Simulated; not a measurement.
System: FeBi, space group Fm-3m (No. 225) (cell built by us, not taken from a database).

Starting cell:
```
CELL_PARAMETERS angstrom
0.00000 2.79481 2.79481
2.79481 0.00000 2.79481
2.79481 2.79481 0.00000
ATOMIC_POSITIONS crystal
Fe 0.50000 0.50000 0.50000
Bi 0.00000 0.00000 0.00000
```

How it was computed, with an electronic-structure code: plane-wave density functional theory, PAW datasets, Gaussian smearing 0.05 eV: magnetic starts at the geometry given; energies counted from the first row's state on a like mesh; signs (u up, d down) over the magnetic atoms in order. Level: PBE, collinear spin, no spin-orbit coupling.

```tsv
setting	value
PAW set	soft_2
wave cutoff	420 eV
k mesh of first row	10×10×10
```

Describe the result: the energy relative to the first start of each magnetic start. The cases: ferromagnetic (signs u); no spin polarisation.

Among these starts the lowest is ferromagnetic (signs u); no spin polarisation is 296 meV/atom higher. The largest moment, in μB, is 2.659 for ferromagnetic (signs u) and 0.000 for no spin polarisation. The pressure, in GPa, is 0.07 for ferromagnetic (signs u) and −8.54 for no spin polarisation.

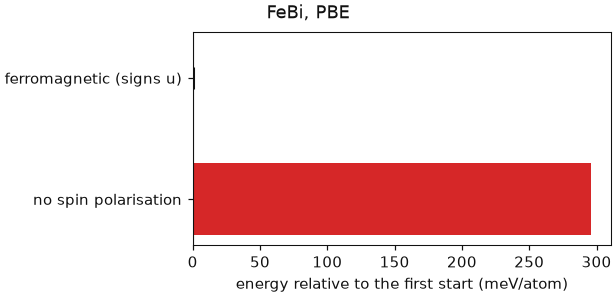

Timing: of two of the runs behind this (PBE single point; inputs of 2 atoms), the shorter needed 1.2 s of wall time and the longer 2.5 min, on 2 threads of Arm Neoverse V1. Launch command: `dft run input.yaml --threads 2 --pin off --max-ram 2662MiB --backend cpu --events-out ev --progress --plain --runs-dir out`. The hosts were shared with other jobs. The program was a development build.
